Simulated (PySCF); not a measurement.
**AuSH: singlet, from a bent start**

The task is one start of a wider search on AuSH: the singlet, from a bent start. It is relaxed, tested by its Hessian and followed downhill if it is a saddle.

Program: PySCF 2.14.0. Level of theory: PBE0, basis Au def2-TZVP with ECP60, S def2-TZVP, H def2-TZVP, scalar-relativistic core potentials, no spin–orbit coupling, density fitting. These are calculated values, not measurements.

### 1 Starting geometry

3 atoms, charge 0, spin multiplicity 1.

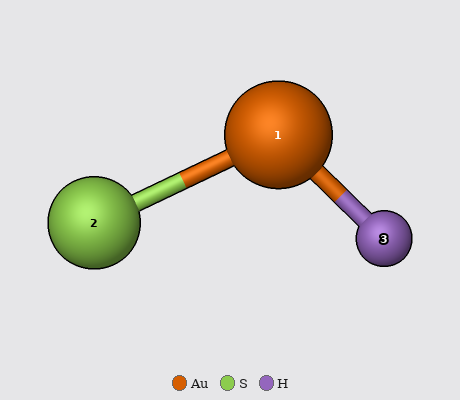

Start geometry, drawn with gold orange, sulfur green, hydrogen purple; atoms are numbered from 1 in the order of the file.

Coordinates in bohr (charge 0 multiplicity 1):
```
Au    0.0000    0.0000    0.0000
S    -3.3282    0.0000    2.3304
H     2.4149    0.0000    1.6909
```

### 2 The SCF at the typed geometry

One driver script runs all steps and calls PySCF; scf.py shows how it sets up the SCF of each step. The optimiser is the driver's own. After this first run the driver tries any further starts and a stability analysis.

scf.py

```python
from pyscf import gto, scf, dft
mol = gto.M(atom='''
Au     0.000000     0.000000     0.000000
S     -1.761200     0.000000     1.233200
H      1.277900     0.000000     0.894800''',
    basis={'Au': 'def2-TZVP', 'S': 'def2-TZVP', 'H': 'def2-TZVP'},
    ecp={'Au': 'def2-TZVP'},
    charge=0, spin=0)
mf = dft.RKS(mol, xc='PBE0')
mf.grids.atom_grid = (50, 194)
aux = {'Au': 'def2-universal-JKFIT', 'S': 'def2-universal-JKFIT', 'H': 'def2-universal-JKFIT'}
mf = mf.density_fit(auxbasis=aux)
mf.conv_tol = 1e-08
mf.diis_space = 10
mf.max_cycle = 60
mf.init_guess = 'minao'
mf.verbose = 4
mf.kernel()
```

The run is started by

```
> OMP_NUM_THREADS=2 python axn.py task.json out
```

Standard output (excerpt; [...] marks lines left out):

```text
[... the frontier levels of the middle cycles are left out ...]
init E= -519.238164764586
  HOMO = -0.594048175901553  LUMO = -0.582553404669256  gap/eV = 0.31279
cycle= 1 E= -533.253000616098  delta_E=  -14  |g|= 2.22  |ddm|=  8.6
  HOMO = 0.0855506432940761  LUMO = 0.110433494965554  gap/eV = 0.67710
cycle= 2 E= -517.743201740578  delta_E= 15.5  |g|= 5.97  |ddm|= 12.1
  HOMO = -0.325595601447517  LUMO = -0.262872964253736  gap/eV = 1.70677
cycle= 3 E= -534.176893047922  delta_E= -16.4  |g|= 0.696  |ddm|= 11.7
cycle= 4 E= -534.216378798158  delta_E= -0.0395  |g|= 0.617  |ddm|= 1.47
cycle= 5 E= -534.321775381116  delta_E= -0.105  |g|= 0.147  |ddm|= 0.662
cycle= 6 E= -534.326116170711  delta_E= -0.00434  |g|= 0.0634  |ddm|= 0.172
cycle= 7 E= -534.327168879467  delta_E= -0.00105  |g|= 0.0234  |ddm|= 0.0575
cycle= 8 E= -534.327333846539  delta_E= -0.000165  |g|= 0.0071  |ddm|= 0.0327
cycle= 9 E= -534.327367087244  delta_E= -3.32e-05  |g|= 0.00213  |ddm|= 0.0205
cycle= 10 E= -534.327371565933  delta_E= -4.48e-06  |g|= 0.000851  |ddm|= 0.00882
cycle= 11 E= -534.327372147021  delta_E= -5.81e-07  |g|= 0.000301  |ddm|= 0.00396
cycle= 12 E= -534.327372185512  delta_E= -3.85e-08  |g|= 4.58e-05  |ddm|= 0.000485
cycle= 13 E= -534.327372187209  delta_E= -1.7e-09  |g|= 9.97e-06  |ddm|= 0.000187
  HOMO = -0.249972108394731  LUMO = -0.164802579552895  gap/eV = 2.31758
Extra cycle  E= -534.32737218724  delta_E= -3.07e-11  |g|= 1.03e-05  |ddm|= 2.62e-05
converged SCF energy = -534.32737218724
```

This step, with its further starts and checks, took 12 s on 2 threads of Intel Xeon at 2.70GHz, shared host.

Energies from each starting density:

| start | energy (Eh) |
| --- | --- |
| the minimal-basis guess | -534.327372 |
| a thermally smeared density | -534.327372 |
| a smeared PBE density | -534.327372 |

The test of internal stability and the other starts found no lower closed-shell solution.

### 3 Relaxation: bent start, singlet

The program finds Cs symmetry in the start, which this walk keeps. The walk stops when the largest gradient is under 0.0003 Eh/bohr and the energy has settled too.

scf.py, as its differences from that of step 2:

```diff
@@ -3,3 +3,3 @@
-Au     0.000000     0.000000     0.000000
-S     -1.761200     0.000000     1.233200
-H      1.277900     0.000000     0.894800''',
+Au     0.239279     0.000000    -0.175388
+S     -1.521921     0.000000     1.057812
+H      1.517179     0.000000     0.719412''',
@@ -16 +15,0 @@
-mf.init_guess = 'minao'
```

The optimiser's trace:

| step | energy (Eh) | change (kJ/mol) | largest symmetric gradient (Eh/bohr) |
| --- | --- | --- | --- |
| 0 | -534.327372 | 0.00 | 0.00280 |
| 1 | -534.327436 | -0.17 | 0.00172 |
| 2 | -534.327539 | -0.44 | 0.00203 |
| 3 | -534.327559 | -0.49 | 0.00150 |
| 4 | -534.327566 | -0.51 | 0.00030 |
| 5 | -534.327566 | -0.51 | 0.00004 |

The walk took 16 s.

Geometry (Å) and forces (eV/Å) at some steps:

```
step 0
Au   0.239   0.000  -0.175   0.095   0.000   0.144
S   -1.522   0.000   1.058  -0.033   0.000  -0.024
H    1.517   0.000   0.719  -0.061   0.000  -0.119
step 1
Au   0.240   0.000  -0.167   0.022   0.000   0.088
S   -1.529   0.000   1.055  -0.024   0.000  -0.025
H    1.523   0.000   0.713   0.001   0.000  -0.063
step 3
Au   0.239   0.000  -0.128  -0.076   0.000  -0.031
S   -1.565   0.000   1.043   0.007   0.000  -0.010
H    1.560   0.000   0.687   0.069   0.000   0.041
step 5
Au   0.237   0.000  -0.124   0.000   0.000  -0.002
S   -1.569   0.000   1.041  -0.002   0.000  -0.002
H    1.566   0.000   0.685   0.002   0.000   0.004
```

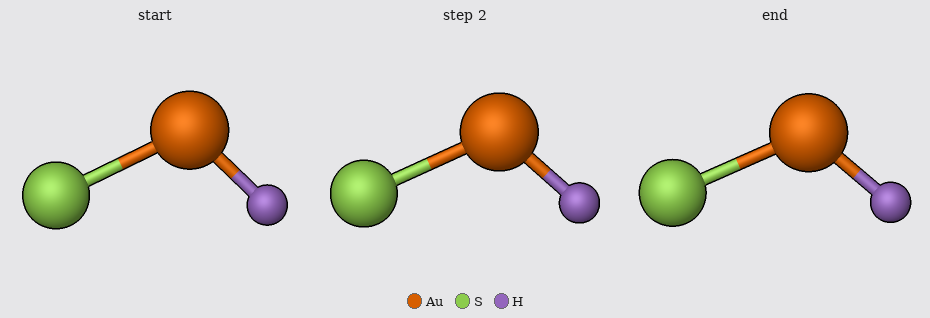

The geometry along the walk, at one scale.

End point (Cs, 5 steps, 0.5 kJ/mol gained): Au–H 1.557 Å, Au–S 2.149 Å; H–Au–S 115.8°.

### 4 Is it a minimum? Harmonic modes

The point is checked on the finer grid, and tightened if its gradient asks for it. The Hessian and the dipole derivatives come from central differences of analytic gradients, with steps of 0.02 bohr.

scf.py, as its differences from that of step 3:

```diff
@@ -3,3 +3,3 @@
-Au     0.239279     0.000000    -0.175388
-S     -1.521921     0.000000     1.057812
-H      1.517179     0.000000     0.719412''',
+Au     0.245478     0.000000    -0.166345
+S     -1.560675     0.000000     1.000381
+H      1.574399     0.000000     0.644435''',
@@ -10 +10 @@
-mf.grids.atom_grid = (50, 194)
+mf.grids.atom_grid = (75, 302)
@@ -13 +13 @@
-mf.conv_tol = 1e-08
+mf.conv_tol = 1e-10
```

This SCF starts from the last density.

Log of the central SCF (cycles and frontier levels):

```text
init E= -534.327658896845
  HOMO = -0.252294556476814  LUMO = -0.169995320773607  gap/eV = 2.23948
cycle= 1 E= -534.327658896841  delta_E= 4.21e-12  |g|= 6.09e-06  |ddm|= 9.07e-06
  HOMO = -0.252296433184446  LUMO = -0.169996356709194  gap/eV = 2.23950
Extra cycle  E= -534.32765889681  delta_E= 3.1e-11  |g|= 1.18e-05  |ddm|= 1.62e-05
converged SCF energy = -534.32765889681
```

The whole step took 63 s.

Geometry: Cs; Au–H 1.557 Å, Au–S 2.150 Å; H–Au–S 115.8°.

Modes, for the most abundant isotopes:

```csv
symmetry,ω (cm⁻¹),IR (km/mol),type
a',354,113,bend
a',435,2.0,stretch
a',2215,90.2,stretch
```

No imaginary mode, so this is a minimum.

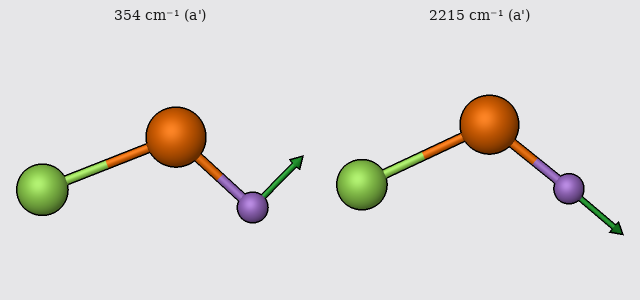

Displacements of 2 of the modes, as arrows (one member where a mode is degenerate).

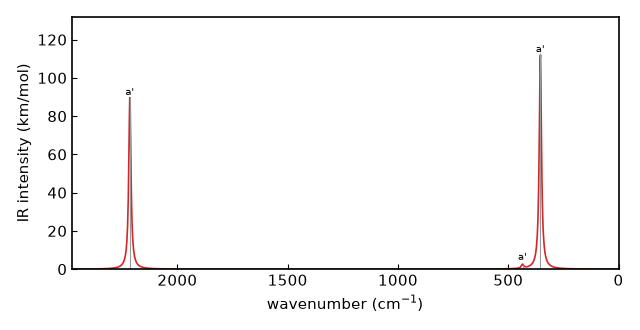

The harmonic infrared spectrum (widths in cm⁻¹). Lines are broadened to a width of 12 cm⁻¹ (Lorentzian).

Constants and moments:

* Dipole moment: 2.94 D
* Highest occupied level: -6.87 eV
* Lowest empty level: -4.63 eV
* Rotational constants: 8.611, 0.1315, 0.1296 cm⁻¹
* Zero-point energy: 18.0 kJ/mol
* Principal polarisabilities: 39.0, 42.0, 83.0 bohr³
* Atomisation energy without zero-point energy: 395 kJ/mol
* Principal traceless quadrupole moments about the centre of mass: -2.20, 0.30, 1.90 D Å
* Entropy at 298.15 K and 1 bar: 276.7 J/(mol K)
* Heat capacity Cp at 298.15 K: 45.7 J/(mol K)
* Enthalpy at 298.15 K above 0 K: 11.58 kJ/mol
* Rotational symmetry number: 1

Populations by atom (charges in e):

```
atom  Mulliken  Löwdin  polar tensor  Mayer order to Au1
 Au1      0.42    0.17          0.40                   –
  S2     -0.37   -0.10         -0.24                1.47
  H3     -0.05   -0.07         -0.17                0.80
```

Mulliken populations on Au1 (outside its core potential): s 2.99, p 6.26, d 9.32, f 0.01.

### 5 A spin-polarised start

A stability analysis found the closed shell of the lowest minimum unstable towards spin polarisation, so the unrestricted solution is followed.

The program finds Cs symmetry in the start, which may break.

scf.py, as its differences from that of step 4:

```diff
@@ -3,3 +3,3 @@
-Au     0.245478     0.000000    -0.166345
-S     -1.560675     0.000000     1.000381
-H      1.574399     0.000000     0.644435''',
+Au     0.245306     0.000000    -0.165777
+S     -1.560848     0.000000     1.000949
+H      1.574226     0.000000     0.645003''',
@@ -9,2 +9,2 @@
-mf = dft.RKS(mol, xc='PBE0')
-mf.grids.atom_grid = (75, 302)
+mf = dft.UKS(mol, xc='PBE0')
+mf.grids.atom_grid = (50, 194)
@@ -13 +13 @@
-mf.conv_tol = 1e-10
+mf.conv_tol = 1e-08
```

Steps of the walk:

| step | energy (Eh) | change (kJ/mol) | largest gradient (Eh/bohr) |
| --- | --- | --- | --- |
| 0 | -534.331409 | 0.00 | 0.01128 |
| 1 | -534.332622 | -3.18 | 0.00459 |
| 2 | -534.334656 | -8.53 | 0.01314 |
| 3 | -534.335234 | -10.04 | 0.01114 |
| 4 | -534.336393 | -13.09 | 0.00216 |
| 5 | -534.336431 | -13.19 | 0.00364 |
| 6 | -534.336477 | -13.31 | 0.00096 |
| 7 | -534.336480 | -13.31 | 0.00041 |
| 8 | -534.336480 | -13.31 | 0.00003 |

The walk took 37 s.

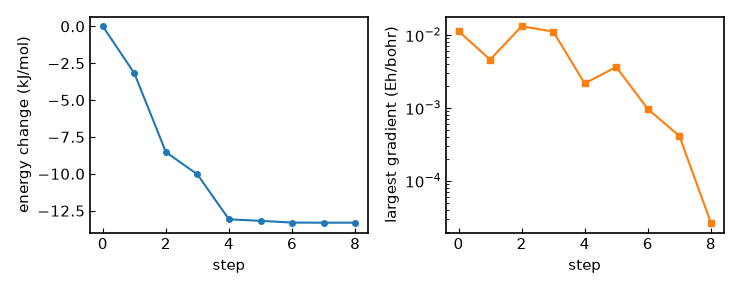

Energy and largest gradient along the walk.

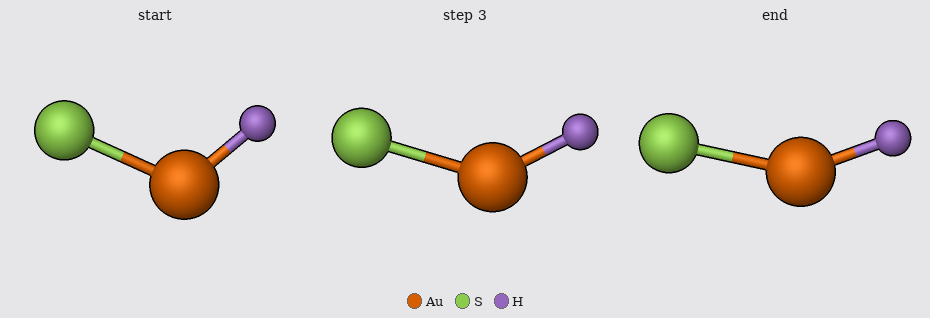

Start and end of the relaxation, with a step between.

End point (Cs, 8 steps, 13.3 kJ/mol gained): Au–H 1.600 Å, Au–S 2.203 Å; H–Au–S 147.7°.

### 6 Frequencies

The same treatment as at the point before.

scf.py, as its differences from that of step 5:

```diff
@@ -3,3 +3,3 @@
-Au     0.245306     0.000000    -0.165777
-S     -1.560848     0.000000     1.000949
-H      1.574226     0.000000     0.645003''',
+Au     0.279198    -0.000000    -0.109232
+S     -1.780042     0.000000     0.669601
+H      1.846648    -0.000000     0.210288''',
@@ -10 +10 @@
-mf.grids.atom_grid = (50, 194)
+mf.grids.atom_grid = (75, 302)
@@ -13 +13 @@
-mf.conv_tol = 1e-08
+mf.conv_tol = 1e-10
```

Log of the central SCF (cycles and frontier levels):

```text
init E= -534.336470068546
[... the frontier-level lines of each cycle are left out ...]
cycle= 1 E= -534.336470068544  delta_E= 1.82e-12  |g|= 1.74e-06  |ddm|= 2.8e-06
Extra cycle  E= -534.336470068541  delta_E= 3.87e-12  |g|= 3.63e-06  |ddm|= 4.71e-06
converged SCF energy = -534.336470068541  <S^2> = 0.92553747  2S+1 = 2.1684441
```

The whole step took 2 min on 2 threads of Intel Xeon at 2.70GHz, shared host.

Geometry: Cs; Au–H 1.600 Å, Au–S 2.202 Å; H–Au–S 147.8°.

Modes, for the most abundant isotopes:

| ω (cm⁻¹) | IR (km/mol) | type |
| --- | --- | --- |
| 300 | 284 | bend |
| 385 | 26.1 | mixed |
| 2094 | 145 | stretch |

No imaginary mode, so this is a minimum.

Here the density breaks the symmetry of the frame, and no labels are given.

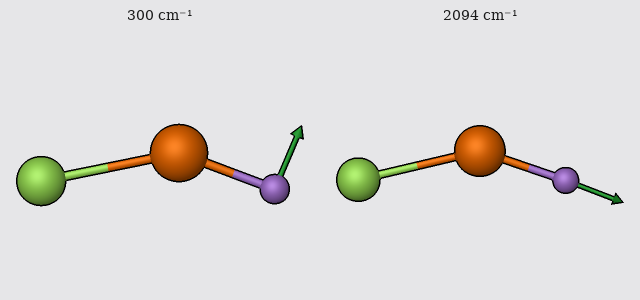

How the atoms move in 2 of the modes.

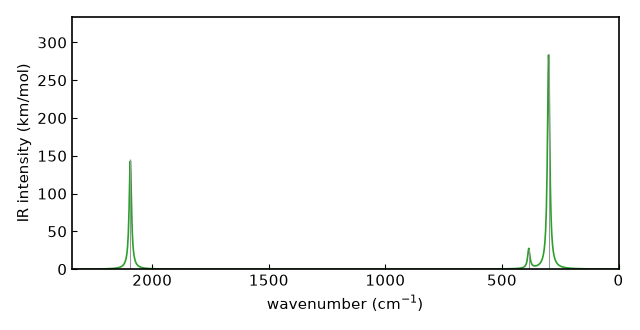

The harmonic infrared spectrum (widths in cm⁻¹). Lines are broadened to a width of 12 cm⁻¹ (Lorentzian).

Constants and moments:

```
Dipole moment                                                   : 0.83 D
Highest occupied level                                          : -7.85 eV
Lowest empty level                                              : -5.03 eV
Rotational constants                                            : 23.55, 0.1239, 0.1232 cm⁻¹
Zero-point energy                                               : 16.6 kJ/mol
Principal polarisabilities                                      : 37.2, 37.5, 100.2 bohr³
Atomisation energy without zero-point energy                    : 418 kJ/mol
Principal traceless quadrupole moments about the centre of mass : -0.71, 0.18, 0.53 D Å
Entropy at 298.15 K and 1 bar                                   : 274.9 J/(mol K)
Heat capacity Cp at 298.15 K                                    : 46.6 J/(mol K)
Enthalpy at 298.15 K above 0 K                                  : 11.87 kJ/mol
Rotational symmetry number                                      : 1
Spin squared ⟨S²⟩                                               : 0.926
```

Populations by atom (charges in e):

```
atom  Mulliken  Löwdin  polar tensor  spin (Mulliken)  Mayer order to Au1
 Au1      0.27    0.10          0.25             0.00                   –
  S2     -0.18    0.08          0.05             0.00                1.24
  H3     -0.09   -0.18         -0.30             0.00                0.84
```

Outer orbital energies (eV). α occupied: -12.86, -11.72, -10.91, -10.18, -10.10, -8.87, -8.44, -7.85; empty: -5.03, -0.64, 0.07, 1.12. β occupied: -12.86, -11.72, -10.91, -10.18, -10.10, -8.87, -8.44, -7.85; empty: -5.03, -0.64, 0.07, 1.12.

Mulliken populations on Au1 (outside its core potential): s 3.14, p 6.20, d 9.38, f 0.01.

### 7 All stationary points

| spin | group | bonds | imaginary modes (cm⁻¹) | ΔE (kJ/mol) | with zero-point energy |
| --- | --- | --- | --- | --- | --- |
| broken-symmetry (Ms = 0) | Cs (density of lower symmetry) | Au–H 1.600 Å, Au–S 2.202 Å | none | 0.0 | 0.0 |
| singlet | Cs | Au–H 1.557 Å, Au–S 2.150 Å | none | 23.1 | 24.5 |

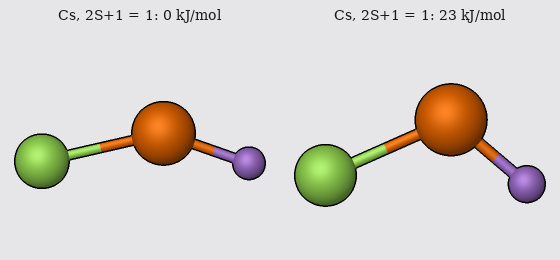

The points, lowest first (gold orange, sulfur green, hydrogen purple).

### 8 Summary of results

| quantity | value |
| --- | --- |
| minimum | broken-symmetry (Ms = 0), Cs |
| geometry | Au–H 1.600 Å, Au–S 2.202 Å; H–Au–S 147.8° |
| wavenumbers (cm⁻¹) | 300, 385, 2094 |
| dipole moment | 0.83 D |
| highest occupied, lowest empty level (either spin) | -7.85, -5.03 eV |
| polar-tensor charge of Au1 | +0.25 e |
| zero-point energy | 16.6 kJ/mol |
| entropy at 298.15 K | 274.9 J/(mol K) |
| atomisation energy (no zero-point energy) | 418 kJ/mol |
| ⟨S²⟩ | 0.926 |

**Reading.** The molecule stays Cs, as typed, and the end point is a minimum. The determinant is spin-contaminated (⟨S²⟩ = 0.93 against 0.00), so it is no pure spin state. In the infrared the band at 300 cm⁻¹ (bend) leads. Only this shape and spin were tried, so other structures or states may lie lower. The determinant is spin-contaminated (⟨S²⟩ = 0.93, pure value 0.00). The SCF density has lower symmetry than the nuclear frame. Spin–orbit coupling, left out here, can matter for elements this heavy.

The search up to here took 4.3 min.
